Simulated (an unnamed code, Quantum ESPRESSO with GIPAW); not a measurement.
# Telling kinds of boron apart in Mg₃B₈O₁₅ glass

The model of borate glass has 26 atoms (Mg₃B₈O₁₅). It was melted and quenched by classical molecular dynamics and then relaxed with PBE. Each point is one B atom, with its shielding from a GIPAW calculation (PBE, Quantum ESPRESSO), turned into a shift against BF₃·OEt₂ by a line through measured crystals, and its coupling from the field gradient by the unnamed code. The number in square brackets counts the bonded anions.

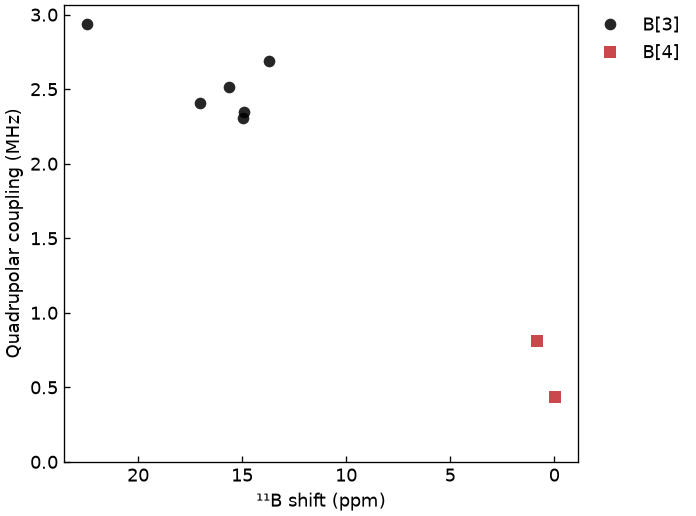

B[3] averages 16.5 ppm and B[4] 0.4 ppm. The two don't overlap on this axis. The coupling parts them too: 2.5 MHz on average for the first, 0.6 MHz for the second. Three bonds in a plane make a far less symmetric field than a tetrahedron. With so few atoms and so fast a quench the model tells how the surroundings show in the spectrum, not how common each is in a real glass.

Measured cost of this study's runs, whether or not they are used above (PBE, Mg3B8O15, 26 atoms, k-mesh 2×2×2), on shared hosts:

| program | run | cutoff | hardware | wall time |
| --- | --- | --- | --- | --- |
| unnamed code | cell relaxation | 420 eV | 4 threads of Arm Neoverse V1 | 3 min |
| unnamed code | SCF and fields at the nuclei | 420 eV | 4 threads of Arm Neoverse V1 | 6.2 s |

Each time is that of one step. Some steps read the files of earlier runs, which need not all be listed here.

[This study's Quantum ESPRESSO runs used a patched development version (8.0dev).]
